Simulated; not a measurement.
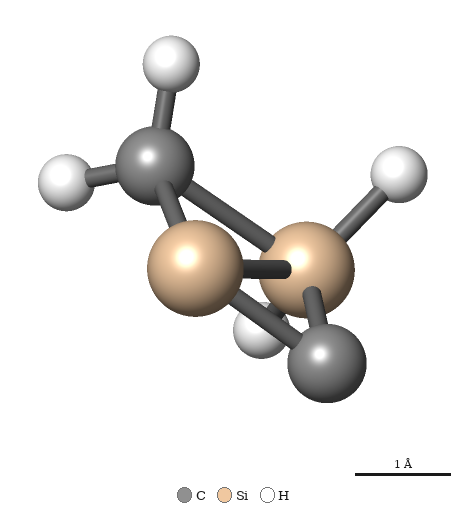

C₂H₄Si₂, before the relaxation. A ball-and-stick model, seen from a free direction.

The run prepares the start of a later molecular dynamics calculation, from a guessed geometry.

Method: UKS BLYP-D4/6-31G*.

The input:
```yaml
crystal:
  periodic: [false, false, false]
  atoms:
    - { symbol: C, position_ang: [0.08648, -1.65479, 1.28512] }
    - { symbol: Si, position_ang: [1.15098, -0.23957, 1.30991] }
    - { symbol: C, position_ang: [0.60879, 0.8981, -0.05065] }
    - { symbol: Si, position_ang: [-0.68255, -0.68001, -0.18002] }
    - { symbol: H, position_ang: [1.25904, 1.03611, -0.90998] }
    - { symbol: H, position_ang: [0.15176, 1.84884, 0.21058] }
    - { symbol: H, position_ang: [-2.01379, -0.0721, -0.09607] }
    - { symbol: H, position_ang: [-0.56071, -1.13658, -1.56889] }
magnetization:
  spin_polarized: true
basis:
  gaussian: { orbitals: "6-31G*" }
hamiltonian:
  xc: blyp
  dispersion: d4
relax:
  f_tol: 0.02
  max_steps: 40
```

Command:
```bash
dft run input.yaml --threads 2 --pin off --max-ram 3072MiB --backend cpu --events-out ev --progress --plain --runs-dir out
```

> What does the optimiser find from here?

H8 moves most after the best rigid fit: 0.12 Å. By element the largest moves are H 0.12 Å, Si 0.11 Å, C 0.09 Å. Near-neighbour distances that change, for instance: Si2–Si4 2.403 → 2.284 Å, Si2–C3 1.855 → 1.925 Å, C1–Si4 1.920 → 1.973 Å, Si4–H7 1.466 → 1.496 Å. Among the angles between lasting bonds that change: C1–Si4–H7 122.0° → 113.7°, H7–Si4–H8 105.0° → 111.6°, Si2–C1–Si4 81.1° → 75.1°. Over 7 accepted moves (8 points after the start) the energy falls by 0.193 eV. The largest force component goes from 0.63 to 0.006 eV/Å. The line search rejected the trial step at point 3 of the run, counted from 0.

Final geometry:

```xyz
8

C     0.0279   -1.7257    1.2778
Si    1.0675   -0.3020    1.2726
C     0.6080    0.9665   -0.1002
Si   -0.6507   -0.6093   -0.2005
H     1.3130    1.0904   -0.9364
H     0.1746    1.9271    0.2180
H    -2.0429   -0.1061    0.0169
H    -0.4974   -1.2409   -1.5481
```

The end point in the same view:

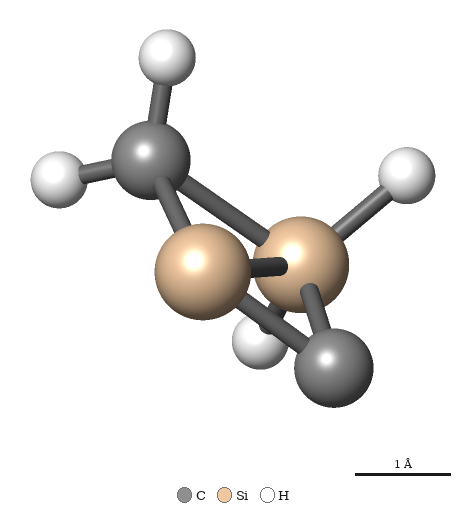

Time and hardware: the BLYP-D4/6-31G* relaxation behind this (8 atoms in its input) needed 55 s of wall time on 2 threads of Arm Neoverse N1, with a peak memory of 0.18 GiB. The host was shared, so the time is rough. The program was a development build.
